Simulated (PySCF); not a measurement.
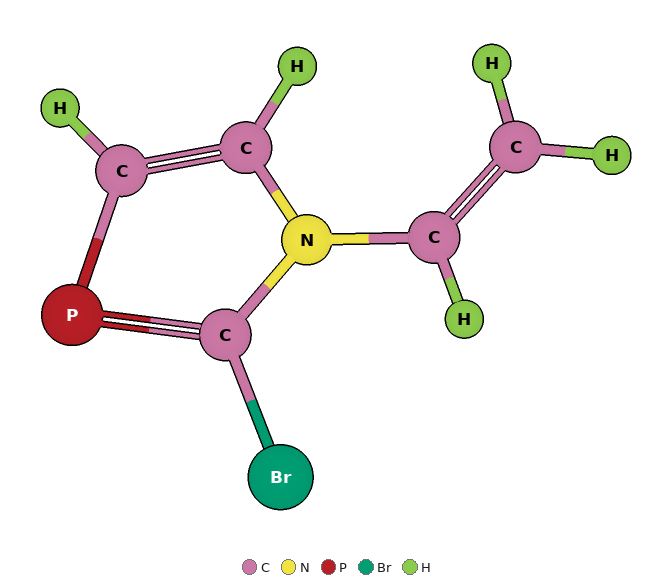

Computed geometry: GFN2-xTB optimisation. No frequency run is at hand to confirm it as a minimum. Method: ωB97X-D/def2-SVPD, gas phase (PySCF 2.14.0). Excitations: vertical, linear response.

Predict the main results.

The species is C₅H₅BrNP (`C=Cn1ccpc1Br`).
- dipole moment: 2.95 D
- HOMO energy (Kohn–Sham orbital): −8.17 eV
- LUMO energy (Kohn–Sham orbital): 0.27 eV
- HOMO–LUMO gap: 8.44 eV
- mean static polarisability: 114.2 bohr³
- lowest vertical singlet excitation: 4.63 eV
- its oscillator strength: 0.147
- brightest of the 8 lowest singlets: 5.92 eV
- its oscillator strength: 0.32

The geometry is semi-empirical. Around Br, P such bond lengths and angles can be off by a tenth of an ångström or more and by several degrees, and values that hang on the shape move with them.

The TDDFT wB97X-D/def2-SVPD run behind this (13 atoms in its input) took 46 s on one thread of Arm Neoverse V2, with a peak memory of 0.97 GiB. The host was shared with other jobs.
